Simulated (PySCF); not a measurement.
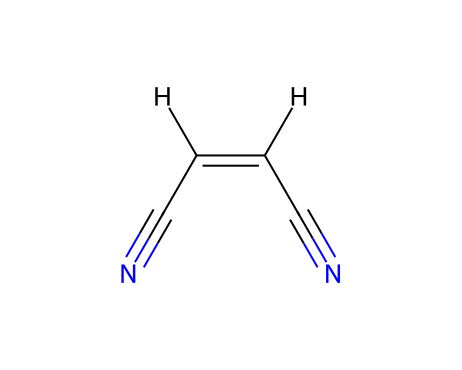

Skeletal drawing of a molecule.

**Transcribe the drawing into SMILES.**

N#C/C=C\C#N

**What is the molecular formula?**

C4H2N2.

**An optimisation with GFN2-xTB gave a structure of which point group?**

C2v.

More results for the same structure follow; atom numbers are the same in all pictures, views and colours differ. The computed structure is the end point of a GFN2-xTB optimisation. No frequency run is at hand to confirm it as a minimum.

Geometry

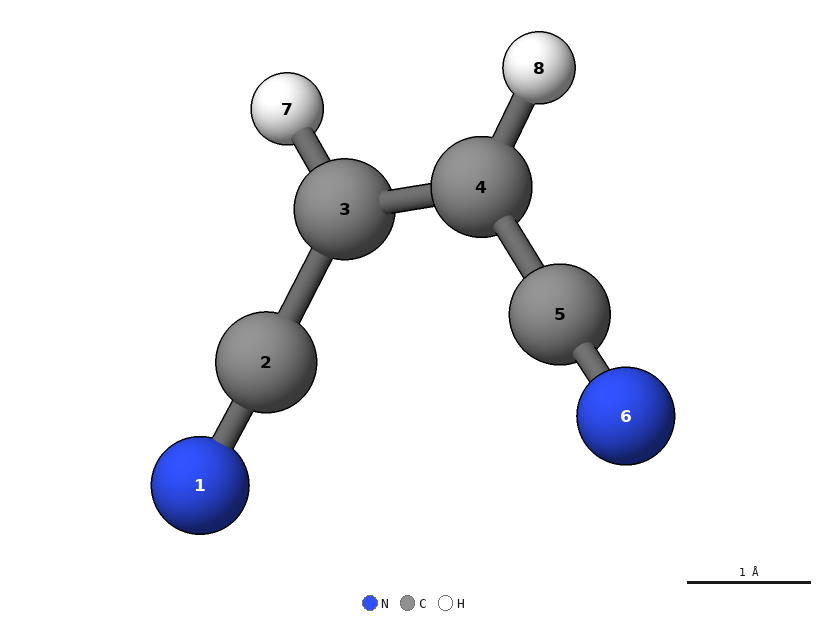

Numbered structure. No frequency run is at hand to confirm it as a minimum.

List the bonds and their lengths.

```tsv
bond	length (Å)	order
N1–C2	1.146	triple
C2–C3	1.409	single
C3–C4	1.340	double
C3–H7	1.082	single
C4–C5	1.409	single
C4–H8	1.082	single
C5–N6	1.146	triple
```

NMR shielding

The questions are on isotropic NMR shieldings of the C atoms. No frequency run is at hand to confirm it as a minimum. Method: GIAO PBE0/pcSseg-1 NMR shielding, non-relativistic, gas phase (PySCF 2.14.0).

Give the isotropic NMR shieldings of the C atoms atom by atom.

```csv
atom,σ (ppm)
C2,67.6
C3,60.9
C4,60.9
C5,67.6
```

Charges

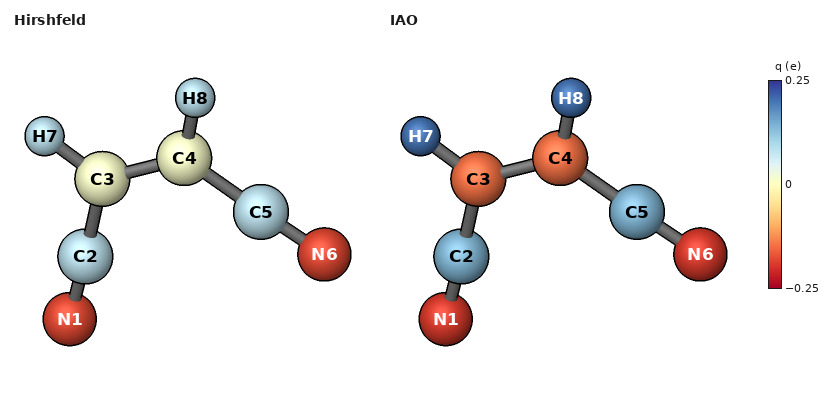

Atomic charges of one calculation by 2 schemes, on one colour scale. No frequency run is at hand to confirm it as a minimum. Level of theory: PBE0/pcSseg-1 (PySCF 2.14.0).

**Which scheme gives the most polar picture (largest mean size of the charges)?**

The IAO charges are the largest in size here.

**On which atom do the schemes disagree most?**

On C3 (from −0.15 to 0.01 e); C4 (from −0.15 to 0.01 e).

List the charges (e), one line for each set of equivalent atoms.

```tsv
atom	Hirshfeld	IAO
N1, N6	−0.18	−0.19
C2, C5	0.08	0.14
C3, C4	0.01	−0.15
H7, H8	0.09	0.20
```

Dipole moment

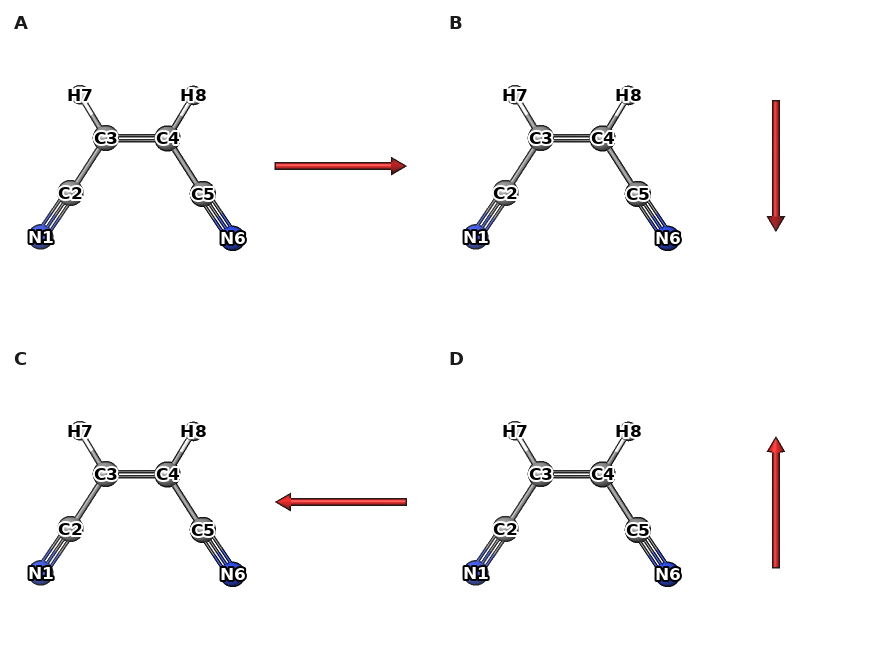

The same molecule four times, each with an arrow. No frequency run is at hand to confirm it as a minimum. Method: PBE0/pcSseg-1, gas phase (PySCF 2.14.0).

**Which arrow points along the dipole moment, from the negative to the positive end?**

D. The dipole moment is 5.35 D; it points from the side of N1, N6 to the side of H7, H8 (the outermost atoms at the two ends).

Quadrupole coupling

No frequency run is at hand to confirm it as a minimum. Electric field gradients from the ground-state density, PBE0/pcSseg-1 (PySCF 2.14.0), non-relativistic apart from any core potentials.

Give the largest field-gradient component, the quadrupole coupling constant and the asymmetry for 14N at N1 (Q = 20.44 mb).

```json
{"atom": "N1", "V_zz (a.u.)": "−1.026", "e²qQ/h (MHz)": "−4.93", "η": "0.07"}
```

Run time: the PBE0/pcSseg-1 NMR shielding run behind this (8 atoms in its input) took 7.3 s on one thread of Intel Xeon at 2.3 GHz, with a peak memory of 0.54 GiB. The host was shared, so the time is rough.
